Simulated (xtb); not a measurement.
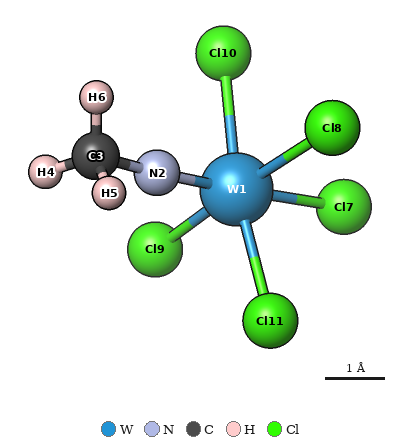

Figure 1. The input geometry (ball-and-stick view, seen at a tilt; atoms are numbered from 1 in the order of the input). Sticks mark near contacts.

## Run report: CH3Cl5NW (charge −2), geometry relaxation (part 1 of 3)

- system: CH3Cl5NW, charge −2, multiplicity 2
- method: GFN1-xTB (xtb 6.7.1)

Input file (geom.xyz):
```
11

W     -0.03371000    -0.01896000    -1.16506000
N     -0.00745000    -0.01580000     0.65739000
C      0.03057000     0.05449000     2.05881000
H     -0.97779000     0.18029000     2.34147000
H      0.42498000    -0.88467000     2.29134000
H      0.68802000     0.81389000     2.41363000
Cl     0.08539000    -0.02092000    -3.49671000
Cl     2.45427000     0.00981000    -1.29855000
Cl    -2.42362000    -0.02390000    -1.28403000
Cl     0.10232000     2.56959000    -1.33097000
Cl     0.01815000    -2.55153000    -1.32577000
```

Hardware: 1 thread of Intel Xeon (Sapphire Rapids), 64 GiB of memory available, shared host.

Launched with:
```bash
xtb geom.xyz -c -2 -u 1 --ohess loose --gfn 1 | tee run.log
```

What the program printed:
```
* xtb version 6.7.1
   ID    Z sym.   atoms
    1   74 W      1
    2    7 N      2
    3    6 C      3
    4    1 H      4-6
    5   17 Cl     7-11

           -------------------------------------------------
          |                Calculation Setup                |
           -------------------------------------------------

          program call               : xtb geom.xyz -c -2 -u 1 --ohess loose --gfn 1
          coordinate file            : geom.xyz
          omp threads                :                     1

           -------------------------------------------------
          |                 G F N 1 - x T B                 |
           -------------------------------------------------

      * Hamiltonian:
        H0-scaling (s, p, d)           1.850000    2.250000    2.000000
        zeta-weighting                 0.000000
      * Dispersion:
        s8                             2.400000
        a1                             0.630000
        a2                             5.000000
        s9                             0.000000
      * Repulsion:
        kExp                           1.500000
        rExp                           1.000000
      * Coulomb:
        alpha                          2.000000
        third order                    atomic
        anisotropic                    false
      * Halogen bond correction:
        rad-scale                      1.300000
        damping                        0.440000

          ...................................................
          :                      SETUP                      :
          :.................................................:
          :  # basis functions                  74          :
          :  # atomic orbitals                  68          :
          :  # shells                           28          :
          :  # electrons                        55          :
          :  # halogen bonds                     5          :
          :  max. iterations                   250          :
          :  Hamiltonian                  GFN1-xTB          :
          :  restarted?                      false          :
          :  GBSA solvation                  false          :
          :  PC potential                    false          :
          :  electronic temp.          300.0000000     K    :
          :  accuracy                    1.0000000          :
          :  -> integral cutoff          0.2500000E+02      :
          :  -> integral neglect         0.1000000E-07      :
          :  -> SCF convergence          0.1000000E-05 Eh   :
          :  -> wf. convergence          0.2000000E-04 e    :
          :  Broyden damping             0.4000000          :
          :  net charge                         -2          :
          :  unpaired electrons                  1          :
          ...................................................

 iter      E             dE          RMSdq      gap      omega  full diag
   1    -30.9830420 -0.309830E+02  0.836E+00    2.45       0.0  T
   2    -31.1152145 -0.132173E+00  0.741E+00    1.06       1.0  T
   3    -31.2669367 -0.151722E+00  0.388E+00    1.47       1.0  T
   4    -31.2335190  0.334177E-01  0.249E+00    1.86       1.0  T
   5    -31.2464332 -0.129142E-01  0.182E+00    1.34       1.0  T
   6    -31.2721446 -0.257114E-01  0.872E-02    1.57       1.0  T
   7    -31.2721322  0.124111E-04  0.890E-02    1.55       1.0  T
   8    -31.2721953 -0.630750E-04  0.227E-02    1.56       1.3  T
   9    -31.2721983 -0.304654E-05  0.571E-03    1.56       5.3  T
  10    -31.2721985 -0.192824E-06  0.118E-03    1.56      25.6  T
  11    -31.2721985 -0.123964E-07  0.928E-05    1.56     325.0  T
  12    -31.2721985 -0.356906E-10  0.640E-05    1.56     471.3  T

   *** convergence criteria satisfied after 12 iterations ***

         #    Occupation            Energy/Eh            Energy/eV
      -------------------------------------------------------------
         1        2.0000           -0.6345055             -17.2658
       ...           ...                  ...                  ...
        22        2.0000           -0.2045544              -5.5662
        23        2.0000           -0.2042207              -5.5571
        24        2.0000           -0.2000321              -5.4431
        25        2.0000           -0.1971372              -5.3644
        26        2.0000           -0.1542836              -4.1983
        27        2.0000           -0.1513305              -4.1179
        28        1.0000           -0.0680980              -1.8530 (HOMO)
        29                         -0.0106997              -0.2912 (LUMO)
        30                         -0.0061403              -0.1671
        31                          0.0416714               1.1339
        32                          0.0770470               2.0966
        33                          0.1445759               3.9341
       ...                                ...                  ...
        68                          1.2709111              34.5833
      -------------------------------------------------------------
                  HL-Gap            0.0573983 Eh            1.5619 eV
             Fermi-level           -0.0745565 Eh           -2.0288 eV

 SCC (total)                   0 d,  0 h,  0 min,  0.023 sec
 SCC setup                      ...        0 min,  0.000 sec (  0.379%)
 Dispersion                     ...        0 min,  0.000 sec (  0.144%)
 classical contributions        ...        0 min,  0.000 sec (  0.083%)
 integral evaluation            ...        0 min,  0.005 sec ( 23.529%)
 iterations                     ...        0 min,  0.007 sec ( 32.155%)
 molecular gradient             ...        0 min,  0.010 sec ( 42.367%)
 printout                       ...        0 min,  0.000 sec (  1.291%)

         :::::::::::::::::::::::::::::::::::::::::::::::::::::
         ::                     SUMMARY                     ::
         :::::::::::::::::::::::::::::::::::::::::::::::::::::
         :: total energy             -31.161598069241 Eh    ::
         :: gradient norm              0.116595226801 Eh/a0 ::
         :: HOMO-LUMO gap              1.561886254659 eV    ::
         ::.................................................::
         :: SCC energy               -31.272198505893 Eh    ::
         :: -> electrostatic           0.305595616577 Eh    ::
         :: repulsion energy           0.119078613757 Eh    ::
         :: dispersion energy         -0.008478177105 Eh    ::
         :: halogen bond corr.         0.000000000000 Eh    ::
         :: add. restraining           0.000000000000 Eh    ::
         :: total charge              -2.000000000000 e     ::
         :::::::::::::::::::::::::::::::::::::::::::::::::::::

      -----------------------------------------------------------
     |                   =====================                   |
     |                        A N C O P T                        |
     |                   =====================                   |
     |               Approximate Normal Coordinate               |
     |                Rational Function Optimizer                |
      -----------------------------------------------------------
      -----------------------------------------------------------
     |                   =====================                   |
     |                        A N C O P T                        |
     |                   =====================                   |
     |               Approximate Normal Coordinate               |
     |                Rational Function Optimizer                |
      -----------------------------------------------------------

          ...................................................
          :                      SETUP                      :
          :.................................................:
          :   optimization level             loose          :
          :   max. optcycles                   200          :
          :   ANC micro-cycles                  20          :
          :   degrees of freedom                27          :
          :.................................................:
          :   RF solver                   davidson          :
          :   write xtbopt.log                true          :
          :   linear?                        false          :
          :   energy convergence         0.5000000E-04 Eh   :
          :   grad. convergence          0.4000000E-02 Eh/α :
          :   maxmium RF displ.          1.0000000          :
          :   Hlow (freq-cutoff)         0.1000000E-01      :
          :   Hmax (freq-cutoff)         5.0000000          :
          :   S6 in model hess.         20.0000000          :
          ...................................................

generating ANC from exact Hessian ...
Using Lindh-Hessian (1995)
 Shifting diagonal of input Hessian by    1.2138406944613263E-002
 Lowest  eigenvalues of input Hessian
    0.010000    0.011322    0.000000    0.011780    0.011874    0.000000
    0.000000    0.000000    0.000000    0.000000    0.012409    0.012715
    0.013040    0.013208    0.013285    0.013632    0.017659    0.027067
 Highest eigenvalues
    0.224834    0.406143    0.732342    1.290957    1.332462    1.606214

........................................................................
.............................. CYCLE    1 ..............................
........................................................................

 iter      E             dE          RMSdq      gap      omega  full diag
   1    -31.2721985 -0.312722E+02  0.286E-06    1.56       0.0  T
   2    -31.2721985  0.603961E-13  0.262E-06    1.56   11523.6  T
   3    -31.2721985 -0.710543E-13  0.247E-07    1.56  100000.0  T
     SCC iter.                  ...        0 min,  0.002 sec
     gradient                   ...        0 min,  0.010 sec
 * total energy  :   -31.1615981 Eh     change       -0.3142020E-10 Eh
   gradient norm :     0.1164782 Eh/α   predicted     0.0000000E+00 (-100.00%)
   displ. norm   :     0.4147022 α      lambda       -0.2748456E-01
   maximum displ.:     0.2238804 α      in ANC's #12, #17, #1, ...

........................................................................
.............................. CYCLE    2 ..............................
........................................................................

 iter      E             dE          RMSdq      gap      omega  full diag
   1    -31.2825292 -0.312825E+02  0.306E-01    1.76       0.0  T
   2    -31.2826689 -0.139704E-03  0.193E-01    1.74       1.0  T
   3    -31.2826984 -0.295410E-04  0.115E-01    1.76       1.0  T
   4    -31.2827622 -0.637525E-04  0.260E-02    1.75       1.2  T
   5    -31.2827641 -0.187348E-05  0.238E-03    1.75      12.7  T
   6    -31.2827641 -0.105862E-07  0.445E-04    1.75      67.8  T
   7    -31.2827641 -0.385235E-09  0.108E-04    1.75     278.7  T
   8    -31.2827641 -0.263043E-10  0.292E-05    1.75    1031.0  T
     SCC iter.                  ...        0 min,  0.005 sec
     gradient                   ...        0 min,  0.010 sec
 * total energy  :   -31.1744359 Eh     change       -0.1283782E-01 Eh
   gradient norm :     0.0374469 Eh/α   predicted    -0.1610565E-01 (  25.45%)
   displ. norm   :     0.4235382 α      lambda       -0.9218881E-02
   maximum displ.:     0.3077792 α      in ANC's #11, #13, #12, ...

........................................................................
.............................. CYCLE    3 ..............................
........................................................................

 iter      E             dE          RMSdq      gap      omega  full diag
   1    -31.2751741 -0.312752E+02  0.186E-01    1.69       0.0  T
   2    -31.2752319 -0.577346E-04  0.114E-01    1.67       1.0  T
   3    -31.2752609 -0.290623E-04  0.688E-02    1.69       1.0  T
   4    -31.2752773 -0.163879E-04  0.165E-02    1.68       1.8  T
   5    -31.2752781 -0.781108E-06  0.137E-03    1.68      22.1  T
   6    -31.2752781 -0.375938E-08  0.361E-04    1.68      83.6  T
   7    -31.2752781 -0.196408E-09  0.420E-05    1.68     718.2  T
   8    -31.2752781 -0.395417E-11  0.171E-05    1.68    1767.9  T
     SCC iter.                  ...        0 min,  0.005 sec
     gradient                   ...        0 min,  0.010 sec
 * total energy  :   -31.1723785 Eh     change        0.2057342E-02 Eh
   gradient norm :     0.0564028 Eh/α   predicted    -0.5436301E-02 (-364.24%)
   displ. norm   :     0.2836746 α      lambda       -0.8967716E-02
   maximum displ.:     0.2326984 α      in ANC's #11, #12, #14, ...

........................................................................
.............................. CYCLE    4 ..............................
........................................................................

 iter      E             dE          RMSdq      gap      omega  full diag
   1    -31.2750839 -0.312751E+02  0.107E-01    1.70       0.0  T
   2    -31.2750964 -0.125783E-04  0.575E-02    1.70       1.0  T
   3    -31.2750949  0.156552E-05  0.309E-02    1.69       1.0  T
   4    -31.2751006 -0.578078E-05  0.524E-03    1.70       5.8  T
   5    -31.2751007 -0.394165E-07  0.169E-03    1.70      17.9  T
   6    -31.2751007 -0.795063E-08  0.289E-04    1.70     104.3  T
   7    -31.2751007 -0.226873E-09  0.312E-05    1.70     966.2  T
   8    -31.2751007 -0.304468E-11  0.112E-05    1.70    2694.3  T
     SCC iter.                  ...        0 min,  0.005 sec
     gradient                   ...        0 min,  0.010 sec
 * total energy  :   -31.1767476 Eh     change       -0.4369091E-02 Eh
   gradient norm :     0.0140846 Eh/α   predicted    -0.4844680E-02 (  10.89%)
   displ. norm   :     0.2696348 α      lambda       -0.2201483E-02
   maximum displ.:     0.1325035 α      in ANC's #6, #13, #9, ...

........................................................................
.............................. CYCLE    5 ..............................
........................................................................

 iter      E             dE          RMSdq      gap      omega  full diag
   1    -31.2783766 -0.312784E+02  0.208E-01    1.70       0.0  T
   2    -31.2784750 -0.983612E-04  0.173E-01    1.74       1.0  T
   3    -31.2786416 -0.166654E-03  0.555E-02    1.72       1.0  T
   4    -31.2786452 -0.355622E-05  0.541E-03    1.72       5.6  T
   5    -31.2786452 -0.548705E-07  0.150E-03    1.72      20.1  T
   6    -31.2786452 -0.900774E-08  0.345E-04    1.72      87.4  T
   7    -31.2786452 -0.437456E-09  0.219E-05    1.72    1377.5  T
   8    -31.2786452 -0.140687E-11  0.853E-06    1.72    3534.3  T
     SCC iter.                  ...        0 min,  0.005 sec
     gradient                   ...        0 min,  0.010 sec
 * total energy  :   -31.1759491 Eh     change        0.7985285E-03 Eh
   gradient norm :     0.0225895 Eh/α   predicted    -0.1180766E-02 (-247.87%)
   displ. norm   :     0.1671203 α      lambda       -0.2672952E-02
   maximum displ.:     0.0848714 α      in ANC's #8, #5, #2, ...
```

Cost: the xtb run behind this (11 atoms in its input) needed 1.6 s of wall time on one thread of Intel Xeon Platinum 8488C (Sapphire Rapids). The machine was shared, so the time is rough.
